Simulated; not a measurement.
# Foreign atoms in C: formation energies and levels

Foreign atoms in C (Fd3̄m): Co on a C site (Co_C); Mn on a C site (Mn_C); Au on a C site (Au_C); Be on a C site (Be_C); Na on a C site (Na_C); a C vacancy with one hydrogen atom (V_C–H). All were run with PBEsol. Each line is the lowest formation energy of one defect, its slope the charge, its dots the transition levels. Chemical potentials are those of the pure elements.

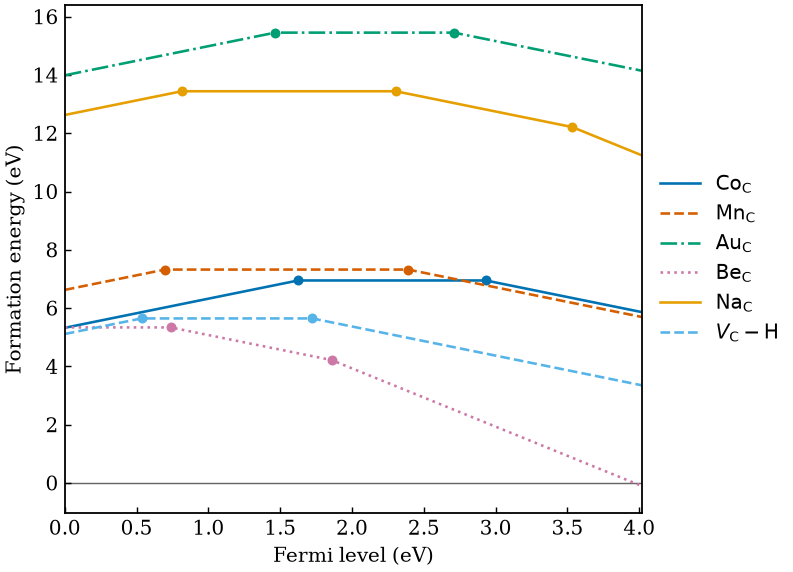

Be_C is an acceptor with its level in the gap, 0.74 eV above the valence edge. Co_C, Mn_C, Au_C, Na_C and V_C–H can act either way, depending on the Fermi level.

| defect | charge states | transition levels above the valence edge (eV) |
| --- | --- | --- |
| Co_C | +1 to −1 | +1/0 at 1.62 and 0/−1 at 2.93 |
| Mn_C | +1 to −1 | +1/0 at 0.70 and 0/−1 at 2.39 |
| Au_C | +1 to −1 | +1/0 at 1.46 and 0/−1 at 2.71 |
| Be_C | 0 to −2 | 0/−1 at 0.74 and −1/−2 at 1.86 |
| Na_C | +1 to −2 | +1/0 at 0.81, 0/−1 at 2.30 and −1/−2 at 3.53 |
| V_C–H | +1 to −1 | +1/0 at 0.53 and 0/−1 at 1.72 |

Charged states carry finite-size corrections of up to 1.58 eV. The gap of 4.02 eV is that of PBEsol, which is as a rule too small; with a hybrid functional levels can move by an eV or more too. Compounds of the foreign elements can set lower chemical potentials, which raises each defect's energy by an amount of its own and leaves its levels alone; so compare slopes and levels rather than heights.

Values given without a source come from calculations.

Wall times in the study that this comes from, which may hold more runs than are used here, on shared hosts:

| run | level | formula | atoms | charge | k-mesh | cutoff | hardware | runs | wall time |
| --- | --- | --- | --- | --- | --- | --- | --- | --- | --- |
| relaxation of atoms | PBEsol | CoC127; MnC127 | 128 | -1 to +1 | 1×1×1 | 420 eV | 4 threads of Arm Neoverse V1 | 4 | 2.5 to 7.7 min each |
| relaxation of atoms | PBEsol, spin-polarised | CoC127; MnC127 | 128 | -1 to +1 | 1×1×1 | 420 eV | 4 threads of Arm Neoverse V1 | 6 | 5.5 to 11 min each |
| relaxation of atoms and bands | PBEsol | C | 2 | 0 | 4×4×4 | 420 eV | 4 threads of Arm Neoverse V1 | 2 | 0.55 to 0.64 s each |
| SCF, from a saved state | PBEsol | CoC127; MnC127 | 128 | -1 to +1 | 2×2×2 | 420 eV | 4 threads of Arm Neoverse V1 | 4 | 58 s to 2.6 min each |
| SCF, from a saved state | PBEsol, spin-polarised | CoC127; MnC127 | 128 | 0 | 2×2×2 | 420 eV | 4 threads of Arm Neoverse V1 | 8 | 2.5 to 5.4 min each |
| SCF and fields at the nuclei, from a saved state | PBEsol, spin-polarised | CoC127; MnC127 | 128 | -1 to +1 | 2×2×2 | 420 eV | 4 threads of Arm Neoverse V1 | 6 | 3.8 to 7.4 min each |
| SCF and bands | PBEsol | C | 2 | 0 | 8×8×8 | 420 eV | 4 threads of Arm Neoverse V1 | 2 | 0.55 to 0.67 s each |
| place-levels (post-processing) | PBEsol | CoC127; MnC127 | 128 | 0 | – | – | 4 threads of Arm Neoverse V1 | 2 | 0.9 to 0.99 s each |
| relaxation of atoms | PBEsol | AuC127 | 128 | -1 to +1 | 1×1×1 | 420 eV | 4 threads of Intel Xeon Platinum 8488C (Sapphire Rapids) | 2 | 78 to 87 s each |
| relaxation of atoms | PBEsol, spin-polarised | AuC127 | 128 | -1 to +1 | 1×1×1 | 420 eV | 4 threads of Intel Xeon Platinum 8488C (Sapphire Rapids) | 3 | 2.9 to 4.6 min each |
| relaxation of atoms and bands | PBEsol | C | 2 | 0 | 4×4×4 | 420 eV | 4 threads of Intel Xeon Platinum 8488C (Sapphire Rapids) | 1 | 0.49 s |
| SCF, from a saved state | PBEsol | AuC127 | 128 | -1 to +1 | 2×2×2 | 420 eV | 4 threads of Intel Xeon Platinum 8488C (Sapphire Rapids) | 2 | 56 to 58 s each |
| SCF, from a saved state | PBEsol, spin-polarised | AuC127 | 128 | 0 | 2×2×2 | 420 eV | 4 threads of Intel Xeon Platinum 8488C (Sapphire Rapids) | 4 | 2 to 2.9 min each |
| SCF and fields at the nuclei, from a saved state | PBEsol, spin-polarised | AuC127 | 128 | -1 to +1 | 2×2×2 | 420 eV | 4 threads of Intel Xeon Platinum 8488C (Sapphire Rapids) | 3 | 2.2 to 2.7 min each |
| SCF and bands | PBEsol | C | 2 | 0 | 8×8×8 | 420 eV | 4 threads of Intel Xeon Platinum 8488C (Sapphire Rapids) | 1 | 0.47 s |
| place-levels (post-processing) | PBEsol | AuC127 | 128 | 0 | – | – | 4 threads of Intel Xeon Platinum 8488C (Sapphire Rapids) | 1 | 0.84 s |
| relaxation of atoms | PBEsol | BeC127 | 128 | -2 to 0 | 1×1×1 | 420 eV | 4 threads of Intel Xeon Platinum 8259CL at 2.50GHz (Skylake/Cascade Lake) | 2 | 67 s to 3.4 min each |
| relaxation of atoms | PBEsol, spin-polarised | BeC127 | 128 | -1 to +1 | 1×1×1 | 420 eV | 4 threads of Intel Xeon Platinum 8259CL at 2.50GHz (Skylake/Cascade Lake) | 4 | 2.6 to 5.6 min each |
| relaxation of atoms and bands | PBEsol | C | 2 | 0 | 4×4×4 | 420 eV | 4 threads of Intel Xeon Platinum 8259CL at 2.50GHz (Skylake/Cascade Lake) | 1 | 0.98 s |
| SCF, from a saved state | PBEsol | BeC127 | 128 | -2 to 0 | 2×2×2 | 420 eV | 4 threads of Intel Xeon Platinum 8259CL at 2.50GHz (Skylake/Cascade Lake) | 6 | 67 s to 1.8 min each |
| SCF and fields at the nuclei, from a saved state | PBEsol, spin-polarised | BeC127 | 128 | -1 to +1 | 2×2×2 | 420 eV | 4 threads of Intel Xeon Platinum 8259CL at 2.50GHz (Skylake/Cascade Lake) | 4 | 3.5 to 4.1 min each |
| SCF and bands | PBEsol | C | 2 | 0 | 8×8×8 | 420 eV | 4 threads of Intel Xeon Platinum 8259CL at 2.50GHz (Skylake/Cascade Lake) | 1 | 1.1 s |
| place-levels (post-processing) | PBEsol | BeC127 | 128 | 0 | – | – | 4 threads of Intel Xeon Platinum 8259CL at 2.50GHz (Skylake/Cascade Lake) | 1 | 1.9 s |
| relaxation of atoms | PBEsol, spin-polarised | NaC127; HC127 | 128 | -2 to +1 | 1×1×1 | 420 eV | 4 threads of Arm Neoverse V2 | 8 | 2.5 to 7.7 min each |
| relaxation of atoms | PBEsol | NaC127; HC127 | 128 | -1 to +1 | 1×1×1 | 420 eV | 4 threads of Arm Neoverse V2 | 4 | 80 s to 3.8 min each |
| relaxation of atoms and bands | PBEsol | C | 2 | 0 | 4×4×4 | 420 eV | 4 threads of Arm Neoverse V2 | 2 | 0.49 to 0.51 s each |
| SCF and fields at the nuclei, from a saved state | PBEsol, spin-polarised | NaC127; HC127 | 128 | -2 to +1 | 2×2×2 | 420 eV | 4 threads of Arm Neoverse V2 | 8 | 3 to 6 min each |
| SCF, from a saved state | PBEsol, spin-polarised | NaC127; HC127 | 128 | 0 | 2×2×2 | 420 eV | 4 threads of Arm Neoverse V2 | 9 | 3.4 to 15 min each |
| SCF, from a saved state | PBEsol | NaC127; HC127 | 128 | -1 to +1 | 2×2×2 | 420 eV | 4 threads of Arm Neoverse V2 | 4 | 95 s to 2.4 min each |
| SCF and bands | PBEsol | C | 2 | 0 | 8×8×8 | 420 eV | 4 threads of Arm Neoverse V2 | 2 | 0.42 to 0.57 s each |
| place-levels (post-processing) | PBEsol | NaC127; HC127 | 128 | 0 | – | – | 4 threads of Arm Neoverse V2 | 2 | 0.79 to 0.95 s each |

Each time is that of one step. Some steps read the files of earlier runs, which need not all be listed here.
